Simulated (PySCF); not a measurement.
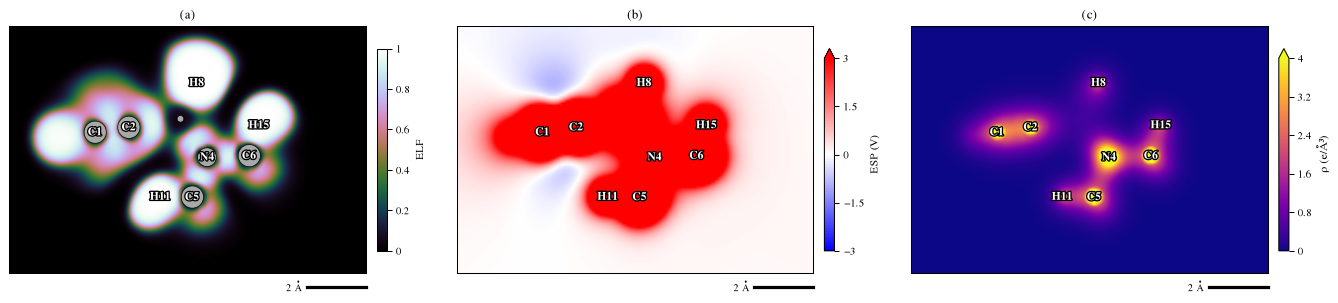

Figure 1: C4H9NSi (SMILES C#C[SiH2]N(C)C). (a) ELF; (b) molecular electrostatic potential; (c) total electron density on the plane of atoms N4, C5 and H11. Grey discs cover the atomic cores in the ELF map.

Geometry: GFN2-xTB.

The calculation used PySCF 2.14.0, PBE0/pcSseg-1, SCF density, gas phase, non-relativistic.

```xyz
15

C     3.2200   -0.7229   -0.3504
C     2.2467   -0.0187   -0.3740
Si    0.7700    1.0968   -0.4242
N    -0.5724    0.0941   -0.0303
C    -0.7094   -1.2392   -0.5591
C    -1.8385    0.6602    0.3549
H     4.0692   -1.3444   -0.3242
H     0.8328    2.1149    0.6284
H     0.7469    1.7289   -1.7599
H    -1.3081   -1.2547   -1.4792
H     0.2737   -1.6503   -0.7745
H    -1.2056   -1.8788    0.1773
H    -2.3313    0.0085    1.0829
H    -2.5125    0.7774   -0.5036
H    -1.6858    1.6362    0.8082
```

**Describe what can be read from this map.**

The plane passes through C, N and H nuclei. C–C (1.20 Å): ρ is about 2.8 e/Å³ halfway; the ELF peaks at about 0.85 between the atoms (a multiple bond). C–N (1.44 Å): ρ is about 1.9 e/Å³ halfway; the ELF peaks at about 0.90 between the atoms: a shared electron pair. Outside the dense part of the molecule the potential is most negative (−0.9 V) near C2.

Run time: the PBE0/pcSseg-1 NMR shielding run behind this (15 atoms in its input) needed 71 s of wall time on one thread of Intel Xeon at 2.5 GHz, with a peak memory of 0.72 GiB. The host was shared with other jobs.
